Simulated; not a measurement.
System: Po⁷²⁺ (Z = 84, 12 electrons), configuration [Ne] 3s2. Method: scalar-relativistic Kohn-Sham, r2SCAN, spin-polarised, spherical densities, finite nucleus; computed with the in-house radial solver.

```
Z 84
configuration [Ne] 3s2 3p0 4s0
relativity scalar-relativistic
functional r2scan,r2scan
spin polarised
nucleus finite rms 5.5628 fm
c 137.035999084
```

Wanted: the number of electrons inside radius r (solid) and the radial density 4πr²ρ (dashed).

The count levels off at 12 electrons. Half of them lie within 0.0551 bohr, 90 % within 0.147 bohr and 99 % within 0.244 bohr. The radial density has a minimum at 0.0217 bohr, where the count stands at 2.0; this parts the shells that the density resolves.

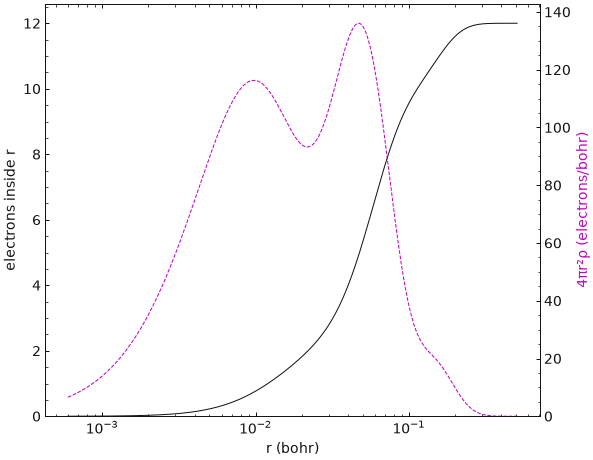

Run time: the run behind this needed 0.12 s (wall time) on one thread (processor not recorded).
